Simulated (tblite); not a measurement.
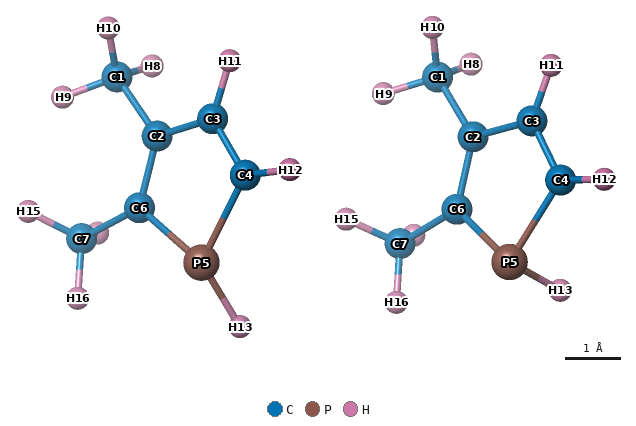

Two geometries of C₆H₉P, drawn at one scale. One is the start of a relaxation, the other its converged end. The picture is a ball-and-stick view, seen from a free direction.

All numbers below come from tblite, GFN2-xTB geometry optimisation, gas phase. 

Question: Which one is relaxed?

Answer: The right one is the relaxed one. An H atom moves most after the best rigid fit: 0.72 Å. By element the largest moves are H 0.72 Å, P 0.23 Å, C 0.11 Å. Some distances before and after: C–C 1.362 → 1.444 Å, C–P 1.866 → 1.803 Å, C–P 1.872 → 1.818 Å, H–P 1.439 → 1.398 Å. Among the angles between lasting bonds that change: C–P–H 125.5° → 96.6°, C–P–H 122.0° → 96.0°, H–C–H 113.3° → 108.0°. The energy falls by 26.6 kcal/mol in 60 geometry steps. The run took 0.36 s on 1 thread of Arm Neoverse V1, on a shared host.
